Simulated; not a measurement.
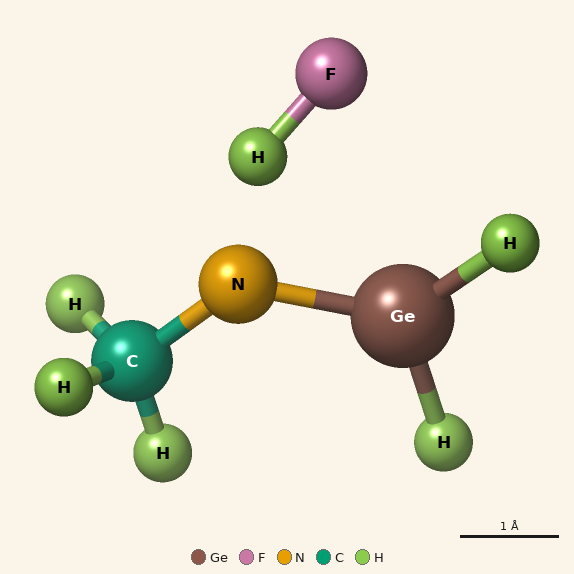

Simulated data, not a measurement (program: the program).

A ball-and-stick model of a molecule.

Geometry: start.

What is the molecular formula?

CH6FGeN, 10 atoms: 1 carbon, 6 hydrogen, 1 fluorine, 1 germanium and 1 nitrogen. Judged by distances it falls into 2 fragments: CH5GeN, HF.

Count the bonded pairs by element.

3 C–H, 2 Ge–H, 1 F–H, 1 C–N, 1 Ge–N. Sticks follow a distance rule.

The PBE0-D4/def2-SVP run behind this (10 atoms in its input) needed 62 s (wall time) on 4 threads of Arm Neoverse V1. The host was shared, so the time is rough. The program was a development build.
